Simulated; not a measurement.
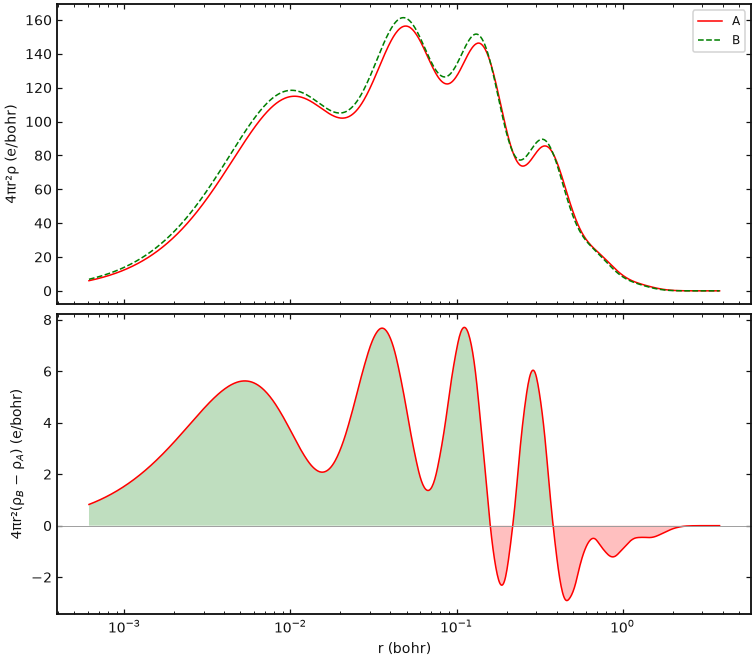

Two nuclei with the same 62 electrons, [Xe] 4f6 6s2 (high spin), were computed: Pb²⁰⁺; Po²²⁺. Method: scalar-relativistic Kohn-Sham, PBE, spin-polarised, spherical densities, finite nucleus; computed with the in-house radial solver.

The plot shows both radial densities and the radial density of run B less that of run A; on the logarithmic r axis, areas aren't charges.

Which run is A and which is B? Where does the charge move?

A is Pb²⁰⁺; B is Po²²⁺. B holds 1.3 electrons more than A where the difference is positive (most at r = 0.11 bohr) and 1.3 electrons fewer where it is negative (most at r = 0.46 bohr), with no net change. The larger nuclear charge draws every shell in.

Cost: two timed runs behind this needed 0.2 s of wall time each, on one thread (processor not recorded).
